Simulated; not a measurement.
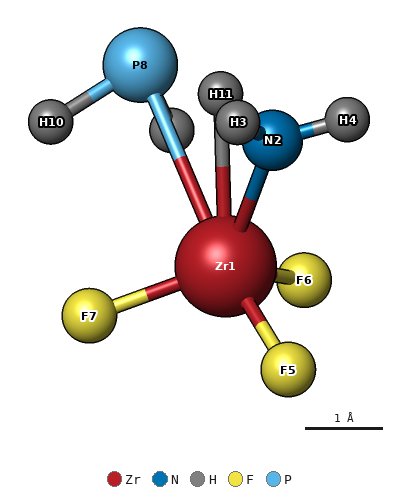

**Figure 1.** The starting structure (ball-and-stick view, seen at a tilt; atoms are numbered from 1 in the order of the input). Sticks mark near contacts.

Molecular dynamics, with input and output: ZrPNH5F3 (part 1 of 4)

ZrPNH5F3, computed with RKS B3LYP/def2-SVP.

It belongs to a series of runs on one base structure; here: dynamics from the highest image of the converged band. Figures and captions count atoms from 1; the log counts them from 0 in places.

## Input
```yaml
crystal:
  periodic: [false, false, false]
  atoms:
    - { symbol: Zr, position_ang: [-0.353548, -0.248872, 0.205447] }
    - { symbol: "N", position_ang: [0.01927, 0.086938, 2.321558] }
    - { symbol: H, position_ang: [0.242385, -0.662324, 2.980653] }
    - { symbol: H, position_ang: [0.476323, 0.943549, 2.646277] }
    - { symbol: F, position_ang: [1.487721, -0.446869, -0.273698] }
    - { symbol: F, position_ang: [-0.761779, 1.336038, -0.772912] }
    - { symbol: F, position_ang: [-0.979131, -1.944748, -0.407668] }
    - { symbol: P, position_ang: [-3.018224, 0.060524, 1.712776] }
    - { symbol: H, position_ang: [-3.078712, 0.695171, 0.431725] }
    - { symbol: H, position_ang: [-3.096955, -1.266882, 1.189972] }
    - { symbol: H, position_ang: [-1.329651, 0.168774, 2.227771] }
basis:
  gaussian: { orbitals: def2-SVP }
hamiltonian:
  xc: b3lyp
md:
  timestep: 0.5
  n_steps: 200
  ensemble: nve
  temperature: 300.0
  initial_velocities: maxwell_boltzmann
  seed: 2530
```

Hardware: 4 threads of Intel Xeon (Sapphire Rapids), 32 GiB of memory available, shared host.

Launch command:
```bash
dft run input.yaml --threads 4 --pin off --max-ram 5120MiB --backend cpu --events-out ev --progress --plain --runs-dir out
```

## The program's output
```
Engine: dft, x86_64-unknown-linux-gnu
Functional definition: B3LYP
  parameter a0 = 0.2
  parameter ax = 0.72
  parameter ac = 0.81
  exchange = (1 - a0 - ax)*slater_x + ax*b88_x + a0*exact_x
  correlation = (1 - ac)*vwn_rpa_c + ac*lyp_c
1381 factors; integrals over basis functions are off by at most 2.8e-4 eV
mean field evaluation 1: about -20276.9768 eV, gradient 8.0e1 eV
mean field evaluation 2: about -20224.3321 eV, gradient 1.9e2 eV
mean field evaluation 4: about -20288.2233 eV, gradient 1.3e1 eV
mean field evaluation 8: about -20288.5690 eV, gradient 3.0e-1 eV
mean field evaluation 16: about -20288.5693 eV, gradient 9.8e-5 eV
mean field -20288.56929277 eV, -745.5911694230 hartree, gradient 5.5e-5 eV, S^2 0.000000; 0 other end points of the search recorded, 0 dependent functions left out
the calculation of the forces begins
reference -20288.56964317 eV, -745.5911823002 hartree; 33, 33 occupied and 97, 97 virtual orbitals, 1381 factors
md step     0: t =     0.00 fs  T =   300.0 K  F+E_penalty+E_count = -20288.56929277 eV  E_kin = 0.349002 eV  conserved = -20288.22029077 eV  (30 SCF iters)
these checks for a lower state are left out or cut short: starts, cluster_reference, orbital_swaps, neighbouring_geometries, increment
1381 factors; integrals over basis functions are off by at most 2.8e-4 eV
mean field -20288.56578317 eV, -745.5910404477 hartree, gradient 8.1e-6 eV, S^2 0.000000; 0 other end points of the search recorded, 0 dependent functions left out
the calculation of the forces begins
reference -20288.56613357 eV, -745.5910533246 hartree; 33, 33 occupied and 97, 97 virtual orbitals, 1381 factors
md step     1: t =     0.50 fs  T =   297.1 K  F+E_penalty+E_count = -20288.56578317 eV  E_kin = 0.345577 eV  conserved = -20288.22020573 eV  (34 SCF iters)
[... from here on the SCF iterations and repeated set-up lines of each step are left out, up to the last step ...]
md step     2: t =     1.00 fs  T =   288.9 K  F+E_penalty+E_count = -20288.55607191 eV  E_kin = 0.336048 eV  conserved = -20288.22002378 eV  (34 SCF iters)
md step     3: t =     1.50 fs  T =   277.7 K  F+E_penalty+E_count = -20288.54288263 eV  E_kin = 0.323066 eV  conserved = -20288.21981629 eV  (34 SCF iters)
md step     4: t =     2.00 fs  T =   266.2 K  F+E_penalty+E_count = -20288.52934759 eV  E_kin = 0.309679 eV  conserved = -20288.21966887 eV  (34 SCF iters)
md step     5: t =     2.50 fs  T =   256.2 K  F+E_penalty+E_count = -20288.51772237 eV  E_kin = 0.298090 eV  conserved = -20288.21963226 eV  (34 SCF iters)
md step     6: t =     3.00 fs  T =   248.4 K  F+E_penalty+E_count = -20288.50862097 eV  E_kin = 0.288928 eV  conserved = -20288.21969333 eV  (34 SCF iters)
md step     7: t =     3.50 fs  T =   241.9 K  F+E_penalty+E_count = -20288.50119857 eV  E_kin = 0.281409 eV  conserved = -20288.21978942 eV  (34 SCF iters)
md step     8: t =     4.00 fs  T =   235.7 K  F+E_penalty+E_count = -20288.49407213 eV  E_kin = 0.274218 eV  conserved = -20288.21985380 eV  (34 SCF iters)
md step     9: t =     4.50 fs  T =   229.1 K  F+E_penalty+E_count = -20288.48632236 eV  E_kin = 0.266470 eV  conserved = -20288.21985281 eV  (34 SCF iters)
md step    10: t =     5.00 fs  T =   222.0 K  F+E_penalty+E_count = -20288.47801524 eV  E_kin = 0.258221 eV  conserved = -20288.21979465 eV  (34 SCF iters)
md step    11: t =     5.50 fs  T =   215.2 K  F+E_penalty+E_count = -20288.47009778 eV  E_kin = 0.250385 eV  conserved = -20288.21971276 eV  (34 SCF iters)
md step    12: t =     6.00 fs  T =   209.9 K  F+E_penalty+E_count = -20288.46388803 eV  E_kin = 0.244242 eV  conserved = -20288.21964574 eV  (34 SCF iters)
md step    13: t =     6.50 fs  T =   207.0 K  F+E_penalty+E_count = -20288.46047501 eV  E_kin = 0.240854 eV  conserved = -20288.21962134 eV  (33 SCF iters)
md step    14: t =     7.00 fs  T =   206.8 K  F+E_penalty+E_count = -20288.46027149 eV  E_kin = 0.240621 eV  conserved = -20288.21965060 eV  (34 SCF iters)
md step    15: t =     7.50 fs  T =   209.0 K  F+E_penalty+E_count = -20288.46283027 eV  E_kin = 0.243103 eV  conserved = -20288.21972717 eV  (34 SCF iters)
md step    16: t =     8.00 fs  T =   212.4 K  F+E_penalty+E_count = -20288.46694701 eV  E_kin = 0.247119 eV  conserved = -20288.21982826 eV  (34 SCF iters)
md step    17: t =     8.50 fs  T =   215.9 K  F+E_penalty+E_count = -20288.47102930 eV  E_kin = 0.251112 eV  conserved = -20288.21991750 eV  (30 SCF iters)
md step    18: t =     9.00 fs  T =   218.1 K  F+E_penalty+E_count = -20288.47367578 eV  E_kin = 0.253723 eV  conserved = -20288.21995325 eV  (34 SCF iters)
md step    19: t =     9.50 fs  T =   218.7 K  F+E_penalty+E_count = -20288.47433829 eV  E_kin = 0.254437 eV  conserved = -20288.21990143 eV  (33 SCF iters)
md step    20: t =    10.00 fs  T =   218.4 K  F+E_penalty+E_count = -20288.47384179 eV  E_kin = 0.254085 eV  conserved = -20288.21975661 eV  (33 SCF iters)
md step    21: t =    10.50 fs  T =   219.1 K  F+E_penalty+E_count = -20288.47444547 eV  E_kin = 0.254887 eV  conserved = -20288.21955845 eV  (34 SCF iters)
md step    22: t =    11.00 fs  T =   223.3 K  F+E_penalty+E_count = -20288.47920873 eV  E_kin = 0.259821 eV  conserved = -20288.21938782 eV  (33 SCF iters)
md step    23: t =    11.50 fs  T =   233.3 K  F+E_penalty+E_count = -20288.49076076 eV  E_kin = 0.271433 eV  conserved = -20288.21932765 eV  (33 SCF iters)
md step    24: t =    12.00 fs  T =   249.8 K  F+E_penalty+E_count = -20288.51005431 eV  E_kin = 0.290642 eV  conserved = -20288.21941273 eV  (33 SCF iters)
md step    25: t =    12.50 fs  T =   271.8 K  F+E_penalty+E_count = -20288.53585732 eV  E_kin = 0.316252 eV  conserved = -20288.21960543 eV  (33 SCF iters)
md step    26: t =    13.00 fs  T =   297.0 K  F+E_penalty+E_count = -20288.56532889 eV  E_kin = 0.345507 eV  conserved = -20288.21982150 eV  (33 SCF iters)
md step    27: t =    13.50 fs  T =   322.6 K  F+E_penalty+E_count = -20288.59528842 eV  E_kin = 0.375300 eV  conserved = -20288.21998874 eV  (33 SCF iters)
md step    28: t =    14.00 fs  T =   346.6 K  F+E_penalty+E_count = -20288.62334516 eV  E_kin = 0.403258 eV  conserved = -20288.22008667 eV  (32 SCF iters)
md step    29: t =    14.50 fs  T =   368.0 K  F+E_penalty+E_count = -20288.64827014 eV  E_kin = 0.428122 eV  conserved = -20288.22014829 eV  (33 SCF iters)
md step    30: t =    15.00 fs  T =   386.2 K  F+E_penalty+E_count = -20288.66954613 eV  E_kin = 0.449310 eV  conserved = -20288.22023595 eV  (33 SCF iters)
md step    31: t =    15.50 fs  T =   400.6 K  F+E_penalty+E_count = -20288.68647205 eV  E_kin = 0.466069 eV  conserved = -20288.22040297 eV  (33 SCF iters)
md step    32: t =    16.00 fs  T =   409.8 K  F+E_penalty+E_count = -20288.69738331 eV  E_kin = 0.476724 eV  conserved = -20288.22065899 eV  (33 SCF iters)
md step    33: t =    16.50 fs  T =   411.4 K  F+E_penalty+E_count = -20288.69951347 eV  E_kin = 0.478566 eV  conserved = -20288.22094783 eV  (33 SCF iters)
md step    34: t =    17.00 fs  T =   402.9 K  F+E_penalty+E_count = -20288.68985567 eV  E_kin = 0.468716 eV  conserved = -20288.22113953 eV  (33 SCF iters)
md step    35: t =    17.50 fs  T =   383.4 K  F+E_penalty+E_count = -20288.66707846 eV  E_kin = 0.446015 eV  conserved = -20288.22106370 eV  (33 SCF iters)
md step    36: t =    18.00 fs  T =   355.3 K  F+E_penalty+E_count = -20288.63394296 eV  E_kin = 0.413341 eV  conserved = -20288.22060223 eV  (30 SCF iters)
md step    37: t =    18.50 fs  T =   325.8 K  F+E_penalty+E_count = -20288.59884299 eV  E_kin = 0.379032 eV  conserved = -20288.21981049 eV  (32 SCF iters)
md step    38: t =    19.00 fs  T =   305.8 K  F+E_penalty+E_count = -20288.57472431 eV  E_kin = 0.355746 eV  conserved = -20288.21897793 eV  (33 SCF iters)
md step    39: t =    19.50 fs  T =   306.1 K  F+E_penalty+E_count = -20288.57465040 eV  E_kin = 0.356136 eV  conserved = -20288.21851414 eV  (33 SCF iters)
md step    40: t =    20.00 fs  T =   332.7 K  F+E_penalty+E_count = -20288.60575146 eV  E_kin = 0.387061 eV  conserved = -20288.21869045 eV  (32 SCF iters)
md step    41: t =    20.50 fs  T =   383.2 K  F+E_penalty+E_count = -20288.66524803 eV  E_kin = 0.445799 eV  conserved = -20288.21944887 eV  (33 SCF iters)
md step    42: t =    21.00 fs  T =   447.7 K  F+E_penalty+E_count = -20288.74126808 eV  E_kin = 0.520815 eV  conserved = -20288.22045330 eV  (33 SCF iters)
md step    43: t =    21.50 fs  T =   512.7 K  F+E_penalty+E_count = -20288.81777858 eV  E_kin = 0.596461 eV  conserved = -20288.22131798 eV  (32 SCF iters)
md step    44: t =    22.00 fs  T =   566.1 K  F+E_penalty+E_count = -20288.88042367 eV  E_kin = 0.658624 eV  conserved = -20288.22180015 eV  (33 SCF iters)
md step    45: t =    22.50 fs  T =   600.5 K  F+E_penalty+E_count = -20288.92041161 eV  E_kin = 0.698560 eV  conserved = -20288.22185168 eV  (32 SCF iters)
md step    46: t =    23.00 fs  T =   613.7 K  F+E_penalty+E_count = -20288.93554616 eV  E_kin = 0.713982 eV  conserved = -20288.22156413 eV  (32 SCF iters)
md step    47: t =    23.50 fs  T =   608.6 K  F+E_penalty+E_count = -20288.92906595 eV  E_kin = 0.707978 eV  conserved = -20288.22108802 eV  (32 SCF iters)
md step    48: t =    24.00 fs  T =   590.4 K  F+E_penalty+E_count = -20288.90745313 eV  E_kin = 0.686883 eV  conserved = -20288.22057059 eV  (32 SCF iters)
md step    49: t =    24.50 fs  T =   565.7 K  F+E_penalty+E_count = -20288.87817870 eV  E_kin = 0.658059 eV  conserved = -20288.22011982 eV  (32 SCF iters)
md step    50: t =    25.00 fs  T =   540.0 K  F+E_penalty+E_count = -20288.84796388 eV  E_kin = 0.628169 eV  conserved = -20288.21979538 eV  (32 SCF iters)
md step    51: t =    25.50 fs  T =   517.6 K  F+E_penalty+E_count = -20288.82176519 eV  E_kin = 0.602153 eV  conserved = -20288.21961203 eV  (33 SCF iters)
md step    52: t =    26.00 fs  T =   501.1 K  F+E_penalty+E_count = -20288.80244911 eV  E_kin = 0.582896 eV  conserved = -20288.21955320 eV  (32 SCF iters)
md step    53: t =    26.50 fs  T =   491.2 K  F+E_penalty+E_count = -20288.79098710 eV  E_kin = 0.571406 eV  conserved = -20288.21958146 eV  (32 SCF iters)
md step    54: t =    27.00 fs  T =   487.7 K  F+E_penalty+E_count = -20288.78699678 eV  E_kin = 0.567347 eV  conserved = -20288.21965004 eV  (32 SCF iters)
md step    55: t =    27.50 fs  T =   489.8 K  F+E_penalty+E_count = -20288.78946879 eV  E_kin = 0.569759 eV  conserved = -20288.21970957 eV  (31 SCF iters)
md step    56: t =    28.00 fs  T =   496.7 K  F+E_penalty+E_count = -20288.79754422 eV  E_kin = 0.577825 eV  conserved = -20288.21971918 eV  (32 SCF iters)
md step    57: t =    28.50 fs  T =   508.4 K  F+E_penalty+E_count = -20288.81115313 eV  E_kin = 0.591490 eV  conserved = -20288.21966320 eV  (33 SCF iters)
md step    58: t =    29.00 fs  T =   525.8 K  F+E_penalty+E_count = -20288.83124169 eV  E_kin = 0.611669 eV  conserved = -20288.21957262 eV  (32 SCF iters)
md step    59: t =    29.50 fs  T =   549.9 K  F+E_penalty+E_count = -20288.85928989 eV  E_kin = 0.639760 eV  conserved = -20288.21952963 eV  (32 SCF iters)
md step    60: t =    30.00 fs  T =   581.4 K  F+E_penalty+E_count = -20288.89605632 eV  E_kin = 0.676413 eV  conserved = -20288.21964334 eV  (31 SCF iters)
md step    61: t =    30.50 fs  T =   618.9 K  F+E_penalty+E_count = -20288.93995646 eV  E_kin = 0.719962 eV  conserved = -20288.21999426 eV  (31 SCF iters)
md step    62: t =    31.00 fs  T =   657.9 K  F+E_penalty+E_count = -20288.98592504 eV  E_kin = 0.765350 eV  conserved = -20288.22057467 eV  (31 SCF iters)
md step    63: t =    31.50 fs  T =   691.4 K  F+E_penalty+E_count = -20289.02561750 eV  E_kin = 0.804347 eV  conserved = -20288.22127015 eV  (31 SCF iters)
md step    64: t =    32.00 fs  T =   711.2 K  F+E_penalty+E_count = -20289.04925450 eV  E_kin = 0.827379 eV  conserved = -20288.22187598 eV  (31 SCF iters)
md step    65: t =    32.50 fs  T =   710.6 K  F+E_penalty+E_count = -20289.04879876 eV  E_kin = 0.826655 eV  conserved = -20288.22214370 eV  (31 SCF iters)
md step    66: t =    33.00 fs  T =   687.5 K  F+E_penalty+E_count = -20289.02170553 eV  E_kin = 0.799852 eV  conserved = -20288.22185314 eV  (32 SCF iters)
md step    67: t =    33.50 fs  T =   647.4 K  F+E_penalty+E_count = -20288.97404140 eV  E_kin = 0.753100 eV  conserved = -20288.22094117 eV  (33 SCF iters)
md step    68: t =    34.00 fs  T =   602.9 K  F+E_penalty+E_count = -20288.92104951 eV  E_kin = 0.701403 eV  conserved = -20288.21964665 eV  (33 SCF iters)
md step    69: t =    34.50 fs  T =   571.3 K  F+E_penalty+E_count = -20288.88317893 eV  E_kin = 0.664653 eV  conserved = -20288.21852587 eV  (33 SCF iters)
md step    70: t =    35.00 fs  T =   566.9 K  F+E_penalty+E_count = -20288.87768266 eV  E_kin = 0.659505 eV  conserved = -20288.21817804 eV  (32 SCF iters)
md step    71: t =    35.50 fs  T =   594.0 K  F+E_penalty+E_count = -20288.90987492 eV  E_kin = 0.691057 eV  conserved = -20288.21881782 eV  (33 SCF iters)
md step    72: t =    36.00 fs  T =   644.7 K  F+E_penalty+E_count = -20288.97006031 eV  E_kin = 0.749962 eV  conserved = -20288.22009838 eV  (33 SCF iters)
md step    73: t =    36.50 fs  T =   702.4 K  F+E_penalty+E_count = -20289.03856240 eV  E_kin = 0.817180 eV  conserved = -20288.22138193 eV  (33 SCF iters)
md step    74: t =    37.00 fs  T =   750.4 K  F+E_penalty+E_count = -20289.09510005 eV  E_kin = 0.872932 eV  conserved = -20288.22216854 eV  (33 SCF iters)
md step    75: t =    37.50 fs  T =   777.2 K  F+E_penalty+E_count = -20289.12643058 eV  E_kin = 0.904127 eV  conserved = -20288.22230400 eV  (30 SCF iters)
md step    76: t =    38.00 fs  T =   779.8 K  F+E_penalty+E_count = -20289.12905327 eV  E_kin = 0.907136 eV  conserved = -20288.22191712 eV  (33 SCF iters)
md step    77: t =    38.50 fs  T =   761.9 K  F+E_penalty+E_count = -20289.10760750 eV  E_kin = 0.886347 eV  conserved = -20288.22126085 eV  (33 SCF iters)
md step    78: t =    39.00 fs  T =   731.2 K  F+E_penalty+E_count = -20289.07119395 eV  E_kin = 0.850607 eV  conserved = -20288.22058684 eV  (33 SCF iters)
md step    79: t =    39.50 fs  T =   695.8 K  F+E_penalty+E_count = -20289.02954336 eV  E_kin = 0.809471 eV  conserved = -20288.22007198 eV  (34 SCF iters)
md step    80: t =    40.00 fs  T =   662.3 K  F+E_penalty+E_count = -20288.99024264 eV  E_kin = 0.770461 eV  conserved = -20288.21978151 eV  (33 SCF iters)
md step    81: t =    40.50 fs  T =   634.4 K  F+E_penalty+E_count = -20288.95765059 eV  E_kin = 0.737980 eV  conserved = -20288.21967093 eV  (34 SCF iters)
md step    82: t =    41.00 fs  T =   613.6 K  F+E_penalty+E_count = -20288.93346974 eV  E_kin = 0.713831 eV  conserved = -20288.21963880 eV  (33 SCF iters)
md step    83: t =    41.50 fs  T =   600.5 K  F+E_penalty+E_count = -20288.91821548 eV  E_kin = 0.698620 eV  conserved = -20288.21959574 eV  (33 SCF iters)
md step    84: t =    42.00 fs  T =   595.7 K  F+E_penalty+E_count = -20288.91255177 eV  E_kin = 0.693043 eV  conserved = -20288.21950831 eV  (33 SCF iters)
md step    85: t =    42.50 fs  T =   600.3 K  F+E_penalty+E_count = -20288.91781087 eV  E_kin = 0.698410 eV  conserved = -20288.21940113 eV  (33 SCF iters)
md step    86: t =    43.00 fs  T =   615.7 K  F+E_penalty+E_count = -20288.93563554 eV  E_kin = 0.716304 eV  conserved = -20288.21933184 eV  (33 SCF iters)
md step    87: t =    43.50 fs  T =   642.7 K  F+E_penalty+E_count = -20288.96709964 eV  E_kin = 0.747736 eV  conserved = -20288.21936374 eV  (33 SCF iters)
md step    88: t =    44.00 fs  T =   681.0 K  F+E_penalty+E_count = -20289.01172763 eV  E_kin = 0.792179 eV  conserved = -20288.21954860 eV  (33 SCF iters)
md step    89: t =    44.50 fs  T =   727.9 K  F+E_penalty+E_count = -20289.06670308 eV  E_kin = 0.846786 eV  conserved = -20288.21991670 eV  (33 SCF iters)
md step    90: t =    45.00 fs  T =   778.8 K  F+E_penalty+E_count = -20289.12644293 eV  E_kin = 0.905975 eV  conserved = -20288.22046762 eV  (33 SCF iters)
md step    91: t =    45.50 fs  T =   826.5 K  F+E_penalty+E_count = -20289.18270471 eV  E_kin = 0.961553 eV  conserved = -20288.22115166 eV  (33 SCF iters)
md step    92: t =    46.00 fs  T =   862.7 K  F+E_penalty+E_count = -20289.22548747 eV  E_kin = 1.003638 eV  conserved = -20288.22184900 eV  (33 SCF iters)
md step    93: t =    46.50 fs  T =   879.1 K  F+E_penalty+E_count = -20289.24502467 eV  E_kin = 1.022670 eV  conserved = -20288.22235480 eV  (34 SCF iters)
md step    94: t =    47.00 fs  T =   870.4 K  F+E_penalty+E_count = -20289.23498736 eV  E_kin = 1.012579 eV  conserved = -20288.22240794 eV  (30 SCF iters)
md step    95: t =    47.50 fs  T =   837.7 K  F+E_penalty+E_count = -20289.19634506 eV  E_kin = 0.974544 eV  conserved = -20288.22180091 eV  (34 SCF iters)
md step    96: t =    48.00 fs  T =   790.5 K  F+E_penalty+E_count = -20289.14014715 eV  E_kin = 0.919579 eV  conserved = -20288.22056791 eV  (33 SCF iters)
md step    97: t =    48.50 fs  T =   745.6 K  F+E_penalty+E_count = -20289.08649778 eV  E_kin = 0.867366 eV  conserved = -20288.21913141 eV  (34 SCF iters)
md step    98: t =    49.00 fs  T =   721.8 K  F+E_penalty+E_count = -20289.05787099 eV  E_kin = 0.839685 eV  conserved = -20288.21818648 eV  (34 SCF iters)
md step    99: t =    49.50 fs  T =   731.1 K  F+E_penalty+E_count = -20289.06874323 eV  E_kin = 0.850478 eV  conserved = -20288.21826494 eV  (33 SCF iters)
md step   100: t =    50.00 fs  T =   772.4 K  F+E_penalty+E_count = -20289.11786777 eV  E_kin = 0.898555 eV  conserved = -20288.21931265 eV  (33 SCF iters)
md step   101: t =    50.50 fs  T =   832.4 K  F+E_penalty+E_count = -20289.18907951 eV  E_kin = 0.968351 eV  conserved = -20288.22072872 eV  (33 SCF iters)
md step   102: t =    51.00 fs  T =   892.5 K  F+E_penalty+E_count = -20289.26006105 eV  E_kin = 1.038228 eV  conserved = -20288.22183320 eV  (33 SCF iters)
md step   103: t =    51.50 fs  T =   937.2 K  F+E_penalty+E_count = -20289.31251053 eV  E_kin = 1.090226 eV  conserved = -20288.22228455 eV  (33 SCF iters)
md step   104: t =    52.00 fs  T =   958.9 K  F+E_penalty+E_count = -20289.33764272 eV  E_kin = 1.115506 eV  conserved = -20288.22213656 eV  (33 SCF iters)
md step   105: t =    52.50 fs  T =   957.8 K  F+E_penalty+E_count = -20289.33587839 eV  E_kin = 1.114232 eV  conserved = -20288.22164668 eV  (33 SCF iters)
md step   106: t =    53.00 fs  T =   938.9 K  F+E_penalty+E_count = -20289.31328237 eV  E_kin = 1.092209 eV  conserved = -20288.22107348 eV  (33 SCF iters)
```

Run time: the B3LYP/def2-SVP dynamics run behind this (11 atoms in its input) took 7.7 min on 4 threads of Intel Xeon Platinum 8488C (Sapphire Rapids). The machine was shared, and the program was a development build.
